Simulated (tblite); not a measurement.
Frequency calculation, with input and output: C$_{2}$H$_{8}$GaN

- system: C$_{2}$H$_{8}$GaN, SMILES C[N](C)[GaH2]
- method: GFN1-xTB, R-SCC (tblite 0.8.0)

The geometry was optimised with GFN1-xTB.

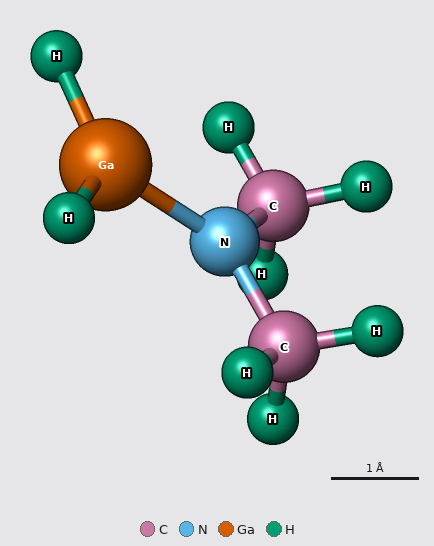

*The input geometry (ball-and-stick view, seen at a tilt). Sticks mark near contacts.*

Bond lengths as drawn: C–H 1.10 Å, C–N 1.47 Å, Ga–H 1.54 Å and Ga–N 1.86 Å.

**Input (calc.py)**
```python
import json
import numpy as np
from tblite.interface import Calculator
from tblite.interface import symbols_to_numbers
from ase.data import atomic_masses

symbols = list(map(str, np.loadtxt("molecule.xyz", skiprows=2, usecols=0, dtype=str, ndmin=1)))
numbers = np.array(symbols_to_numbers(symbols))
positions = np.loadtxt("molecule.xyz", skiprows=2, usecols=(1, 2, 3), ndmin=2) / 0.5291772

xtb = Calculator("GFN1-xTB", numbers, positions, charge=0, uhf=0)
xtb.set("verbosity", 0)
xtb.set("accuracy", 0.01)
result = xtb.singlepoint()
h = 0.005  # bohr
n = positions.size
H, D = np.zeros((n, n)), np.zeros((n, 3))
for a in range(n):
    g, d = [], []
    for sign in (1, -1):
        x = positions.ravel().copy()
        x[a] += sign * h
        xtb.update(x.reshape(-1, 3))
        y = xtb.singlepoint()
        g.append(y.get('gradient').ravel())
        d.append(y.get('dipole'))
    H[a], D[a] = (g[0] - g[1]) / (2 * h), (d[0] - d[1]) / (2 * h)
mass = np.repeat(atomic_masses[numbers], 3)
H = (H + H.T) / 2 / np.sqrt(np.outer(mass, mass))
# project out translations and rotations
com = positions - atomic_masses[numbers] @ positions / atomic_masses[numbers].sum()
T = [np.tile(v, len(numbers)) for v in np.eye(3)] + [np.cross(com, v).ravel() for v in np.eye(3)]
U, sv, _ = np.linalg.svd((np.array(T) * np.sqrt(mass)).T)
Q = U[:, (sv > 1e-3 * sv.max()).sum():]
w, V = np.linalg.eigh(Q.T @ H @ Q)
freq = np.sign(w) * np.sqrt(np.abs(w)) * 5140.487
inten = (((Q @ V).T / np.sqrt(mass)) @ D) ** 2
inten = inten.sum(axis=1) * 974.88
print(f"E = {result.get('energy'):.8f} Eh, max gradient {np.abs(result.get('gradient')).max():.2e} Eh/bohr")
print("mode   frequency/cm^-1   IR/(km/mol)")
for i, (v, s) in enumerate(zip(freq, inten), 1):
    print(f"{i:4d} {v:14.2f} {s:14.3f}")
zpe = freq[freq > 0].sum() / 2 / 219474.63
print(f"imaginary modes: {(freq < -10).sum()}, zero-point energy {zpe:.6f} Eh = {zpe * 627.5095:.4f} kcal/mol")
out = {k: np.asarray(result.get(k)).tolist() for k in ("energy", "gradient", "charges", "dipole", "orbital-energies", "orbital-occupations")}
out.update(symbols=symbols, positions=(positions * 0.529177210903).tolist(), frequencies=freq.tolist(), intensities=inten.tolist(), zpe=zpe)
json.dump(out, open("results.json", "w"))
```

**File molecule.xyz**
```
12
start geometry
C     -0.149597     1.335184    -0.452433
N     -0.036935    -0.071211    -0.045049
C      0.744572    -0.175087     1.193933
Ga    -0.775753    -1.512835    -0.966887
H     -0.732442     1.403305    -1.378234
H     -0.653569     1.930920     0.319374
H      0.839815     1.774805    -0.632312
H      0.266215     0.380738     2.010513
H      1.757883     0.223504     1.056397
H      0.823536    -1.227292     1.490743
H     -1.555440    -1.162511    -2.244354
H     -0.528285    -2.899511    -0.351681
```

Command:
```bash
python calc.py
```

**Output**
```
E = -13.03541915 Eh, max gradient 1.41e-05 Eh/bohr
mode   frequency/cm^-1   IR/(km/mol)
   1         125.00         42.535
   2         180.89          0.000
   3         211.19          3.467
   4         235.10         42.738
   5         238.50          0.000
   6         309.45         19.778
   7         453.52        189.507
   8         497.89        147.619
   9         511.40         57.534
  10         709.61        331.237
  11         955.24         50.048
  12        1039.84          5.712
  13        1084.21          0.000
  14        1134.88          0.067
  15        1142.62         25.689
  16        1238.12          5.657
  17        1392.86          2.424
  18        1400.93          0.226
  19        1458.41          0.000
  20        1461.32         13.184
  21        1479.82          8.959
  22        1482.07          3.246
  23        1982.75        735.701
  24        2002.10        168.393
  25        2945.21         39.137
  26        2946.91         69.409
  27        2956.66        115.924
  28        2959.03          0.015
  29        2984.12         25.998
  30        2988.44         62.146
imaginary modes: 0, zero-point energy 0.092284 Eh = 57.9092 kcal/mol
```

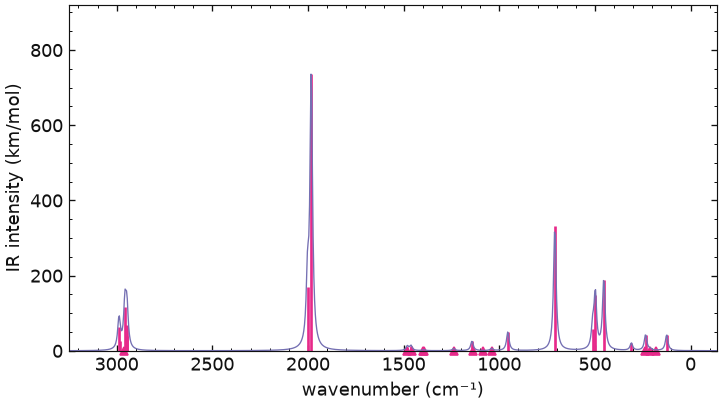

*Harmonic infrared spectrum, unscaled: sticks (degenerate modes added up, dark ones marked on the axis) with a Lorentzian envelope of 16 cm⁻¹ full width, scaled to the tallest stick.*

30 modes from 125 to 2988 cm⁻¹, none imaginary. The strongest line is at 1983 cm⁻¹ (736 km/mol).

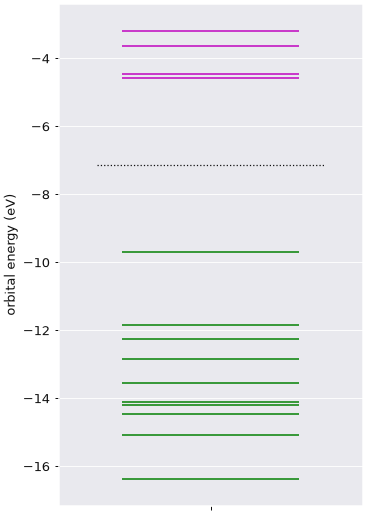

*Orbital energies near the frontier; the dotted line parts filled from empty levels, and levels within 0.02 eV of each other stand side by side.*

Highest filled −9.70 eV, lowest empty −4.57 eV, 5.13 eV apart.

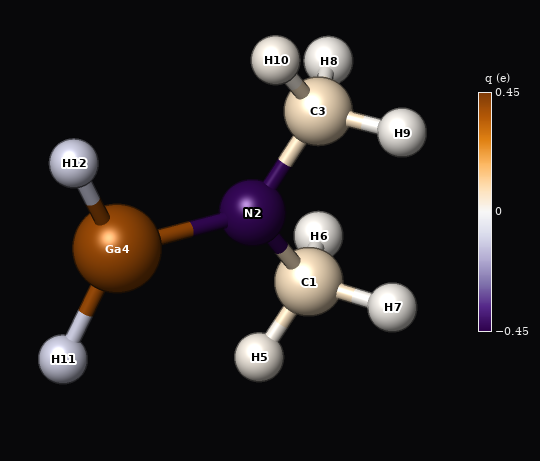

*Mulliken charges, as the colour of each atom (ball-and-stick view, seen at a tilt; atoms are numbered from 1 in the order of the input).*

By element: C +0.07, N −0.43, Ga +0.40 and H −0.10 to +0.02 e.

**Summary**

```json
{"quantity": "outcome", "value": "converged"}
{"quantity": "total energy", "value": "−13.035419 hartree"}
{"quantity": "basis functions", "value": "37"}
{"quantity": "largest force", "value": "0.001 eV/Å"}
{"quantity": "HOMO", "value": "−9.70 eV"}
{"quantity": "LUMO", "value": "−4.57 eV"}
{"quantity": "zero-point energy", "value": "0.092284 hartree"}
{"quantity": "dipole moment", "value": "0.40 D"}
{"quantity": "wavenumbers, lowest and highest", "value": "125 and 2988 cm⁻¹"}
{"quantity": "hardware", "value": "1 thread of Intel Xeon @ 2.50GHz (Skylake/Cascade Lake), 189 GiB of memory available, shared host"}
{"quantity": "wall time", "value": "1.6 s"}
{"quantity": "peak memory", "value": "0.067 GiB"}
```
